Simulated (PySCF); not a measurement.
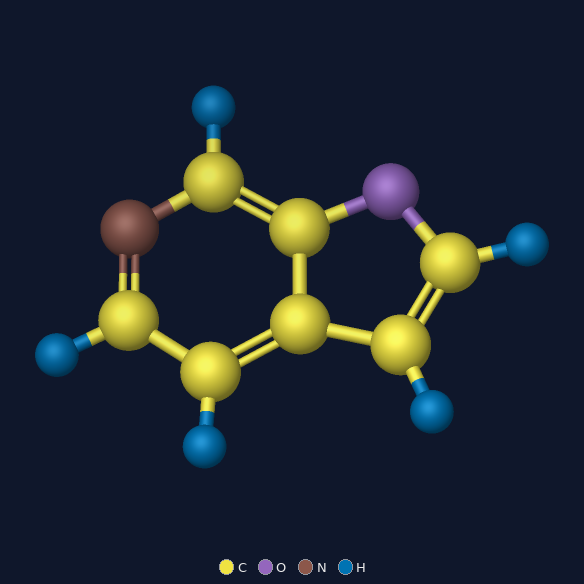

The geometry was computed by an optimisation with PBE0-D3(BJ)/def2-SVP. No frequency run is at hand to confirm it as a minimum. Level of theory: CAM-B3LYP/def2-SVPD in chloroform (IEF-PCM) (PySCF 2.14.0). Excitations: vertical, linear response.

Computed properties:

The species is C₇H₅NO (`c1cc2ccoc2cn1`).
- dipole moment: 3.98 D
- HOMO energy (Kohn–Sham orbital): −8.29 eV
- LUMO energy (Kohn–Sham orbital): −0.15 eV
- HOMO–LUMO gap: 8.15 eV
- mean static polarisability: 110.5 bohr³
- lowest vertical singlet excitation: 5.15 eV
- its oscillator strength: 0.004
- brightest of the 6 lowest singlets: 6.40 eV
- its oscillator strength: 0.55

Timing: the TDDFT CAM-B3LYP/def2-SVPD run behind this (14 atoms in its input) took 58 s (wall time) on one thread (processor not recorded).
